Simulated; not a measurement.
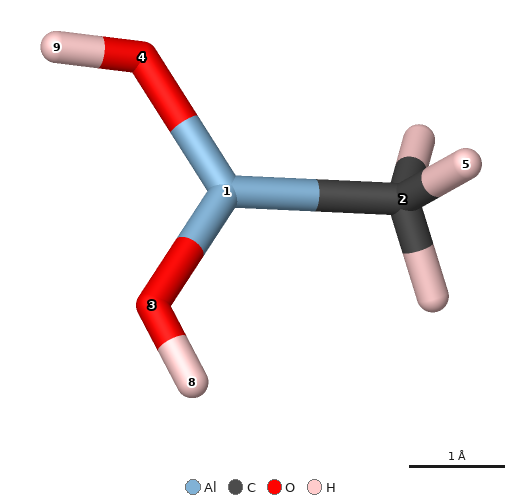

This is the input geometry for a relaxation of CH5AlO2. Style: stick. Shown from a free direction.

It is one of the separated products of a reaction.

The calculation used RKS PBE0-D4/def2-TZVP.

Input file:
```yaml
crystal:
  periodic: [false, false, false]
  atoms:
    - {symbol: Al, position_ang: [0.234983, -0.912602, -0.650665]}
    - {symbol: C, position_ang: [-1.432525, -1.246076, 0.280983]}
    - {symbol: O, position_ang: [1.769577, -1.358163, -0.063125]}
    - {symbol: O, position_ang: [0.189053, -0.255242, -2.214782]}
    - {symbol: H, position_ang: [-1.802216, -2.254791, 0.071626]}
    - {symbol: H, position_ang: [-2.206718, -0.545533, -0.041664]}
    - {symbol: H, position_ang: [-1.325112, -1.159758, 1.365305]}
    - {symbol: H, position_ang: [1.909267, -1.786561, 0.778776]}
    - {symbol: H, position_ang: [0.982210, -0.135328, -2.734717]}
basis:
  gaussian: {orbitals: def2-TZVP}
hamiltonian: {xc: pbe0, dispersion: d4}
relax: {f_tol: 0.005, max_steps: 200}
```

Run as
```bash
dft run in.yaml --threads 8 --pin off --events-out ev --progress --plain --max-ram 19148MiB
```

Q: Predict the outcome.

A: The largest moves after the best rigid fit, 0.36 Å, are those of H5 and H7. By element the largest moves are H 0.36 Å, O 0.13 Å, Al 0.05 Å. C stays in place. Among other motions, groups turn about Al1–C2 by about 25°. Over 23 accepted moves (29 points after the start) the energy falls by 0.61 kJ/mol. The largest force component goes from 0.2 to 0.0041 eV/Å. The line search rejected the trial steps at points 12, 13, 16, 18, 19, 28 of the run, counted from 0. The forces were under the threshold at step 10 (counted from 0), but the run went on from there. The run took 70 s on 8 threads of Intel Xeon @ 2.50GHz (shared host).

Final geometry:

```xyz
9

Al    0.2301   -0.9564   -0.6751
C    -1.4334   -1.2438    0.2787
O     1.7503   -1.4746   -0.1192
O     0.2047   -0.1406   -2.1601
H    -1.6469   -2.3107    0.3941
H    -2.2744   -0.7895   -0.2499
H    -1.3976   -0.8170    1.2854
H     1.8847   -1.9457    0.7005
H     1.0010    0.0242   -2.6627
```

The end point in the same view:

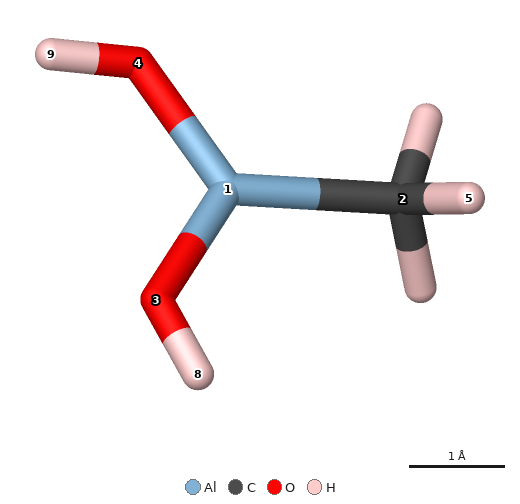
